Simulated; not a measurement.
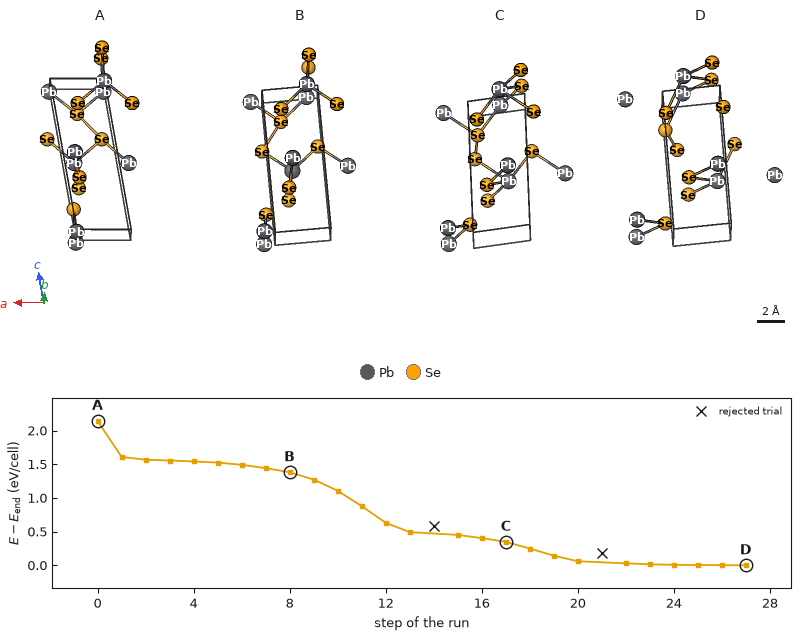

Frames of a relaxation of solid PbSe$_{2}$ (built on the anatase type), marked on the history of the run. Style: ball-and-stick. Shown: the cell of the calculation, reduced to other axes, from a free direction. Lengths and directions refer to the drawn axes.

Case: shaken.

All numbers below come from DFT, PBEsol, plane waves, PAW.

Input
```yaml
crystal:
  lattice:
    - [-1.9821433152, 2.1760337489, 11.0580316944]
    - [2.0321833931, -1.959206653, 11.027043992]
    - [2.0071711729, 1.9842345107, -11.0177469432]
  atoms:
    - { symbol: Pb, position: [0.7589300144, 0.2070909951, 0.4713348708] }
    - { symbol: Pb, position: [0.0099734576, -0.012783467, 0.0121794825] }
    - { symbol: Se, position: [0.5804736079, 0.0372081278, 0.4424874619] }
    - { symbol: Se, position: [0.8315119532, 0.7936161943, -0.0319480365] }
    - { symbol: Se, position: [0.1613904061, 0.2280115689, 0.032523719] }
    - { symbol: Se, position: [0.9080699354, 0.4271207466, 0.5042588581] }
kpoints:
  mp_grid: { grid: [6, 6, 6] }
hamiltonian:
  xc: pbesol
scf:
  occupations: { method: fermi_dirac, width: 0.05 }
relax:
  f_tol: 0.01
  cell: {}
  max_steps: 120
```

Command:
```bash
dft run input.yaml --threads 2 --pin off --max-ram 2211MiB --backend cpu --events-out ev --progress --plain --runs-dir out
```

> What happens along the run?

The run was cut off at its time limit before the relaxation converged, so the last structure is only a point on the way. The largest move relative to the cell is that of Pb1, 2.88 Å in a general direction near −a. By element the largest moves are Pb 2.88 Å, Se 2.02 Å. Cell: a 4.039 → 4.284 Å (+6.0 %), b 4.161 → 4.248 Å (+2.1 %), c 11.374 → 10.321 Å (−9.3 %), α 80.4° → 65.7°, β 79.9° → 90.9°, γ 89.3° → 90.0°. Volume −7.8 %. Near-neighbour distances that change, for instance: Se4–Se6 2.647 → 5.591 Å, Pb2–Se5 5.595 → 2.863 Å, Se4–Se6 (another image) 5.107 → 2.472 Å, Pb1–Se3 5.321 → 2.863 Å. New bonds form, among them: Pb1–Se3 (5.32 → 2.86 Å), Pb1–Se5 (5.06 → 3.02 Å), Pb1–Se5 (5.13 → 3.02 Å), Pb2–Se3 (5.10 → 3.02 Å). Bonds break, among them: Pb1–Se4 (2.68 → 3.82 Å), Pb2–Se6 (2.69 → 3.82 Å), Se4–Se6 (2.65 → 5.59 Å). Among the angles between lasting bonds that change: Se5–Pb1–Se5 106.0° → 89.3°, Pb1–Se5–Pb1 106.0° → 89.3°, Se4–Pb1–Se5 106.1° → 113.6°. The space group stays P1 (No. 1). After 25 accepted moves (27 points after the start) the energy has fallen by 2.144 eV per cell of the calculation. Largest force component: 1.9 eV/Å at the start, 0.33 eV/Å at the end. The pressure goes from 2.27 to −0.42 GPa. The line search rejected the trial steps at points 14, 21 of the run. From step 0 to 8: Pb1 moves most (0.92 Å), volume −4.0 %, energy −0.763 eV per cell of the calculation. From step 8 to 17: Pb2 moves most (1.08 Å), volume −5.6 %, energy −1.033 eV per cell of the calculation. From step 17 to 27: Pb1 moves most (0.93 Å), volume +1.8 %, energy −0.349 eV per cell of the calculation.

The PBEsol relaxation behind this (6 atoms in its input) was stopped at its time limit after 25 min of wall time on 2 threads of Arm Neoverse V2, with a peak memory of 1 GiB. The host was shared, so the time is rough. The program was a development build.
